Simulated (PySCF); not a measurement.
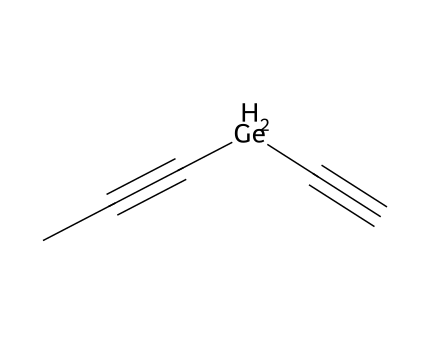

The picture comes from a calculation with PySCF.

2D structure.

Question: Write the SMILES.

Answer: C#[C][GeH2][C]#CC

Question: Give the formula, hydrogens included.

Answer: C5H6Ge.

Timing: the PBE0-D3(BJ)/def2-SVP geometry optimisation behind this (12 atoms in its input) needed 28 s (wall time) on one thread (processor not recorded).
